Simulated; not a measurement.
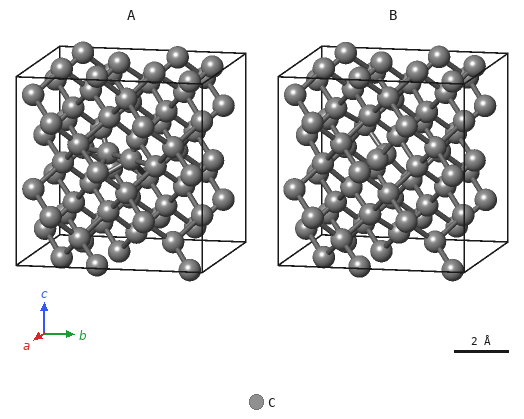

Two geometries of a defect cell of composition C65, drawn at one scale. One is the start of a relaxation, the other its converged end. Style: ball-and-stick. Shown: the cell of the calculation (origin shifted), slightly off an axis.

Method: DFT, PBEsol, PAW, plane waves. (plane-wave cutoff 420 eV; k-point mesh 1 × 1 × 1; mesh shifted by (0.25, 0.25, 0.25); no spin polarisation; atoms relaxed in a fixed cell; force threshold 0.03 eV/Å; at most 80 steps)

### Which geometry has the lower energy?

Structure B is the relaxed one. After 9 geometry steps the energy has fallen by 25.716 eV per cell of the calculation. The largest force component goes from 63 to 0.016 eV/Å. The largest move is that of a C atom, 0.58 Å along −b. The cell stays as it was. Among the contacts that change: C–C 1.673 → 2.157 Å, C–C 0.949 → 1.408 Å, C–C 1.741 → 2.190 Å, C–C 0.989 → 1.403 Å. Among the angles between lasting bonds that change: C–C–C 61.6° → 109.2°, C–C–C 63.5° → 109.0°, C–C–C 123.0° → 102.3°.

Limits of the set-up: the periodic images lie only 7.1 Å apart, so the values are limited by the cell's size.

The PBEsol relaxation behind this (65 atoms in its input) took 26 s (wall time) on 7 threads of Arm Neoverse V2. The host was shared, and the program was a development build.
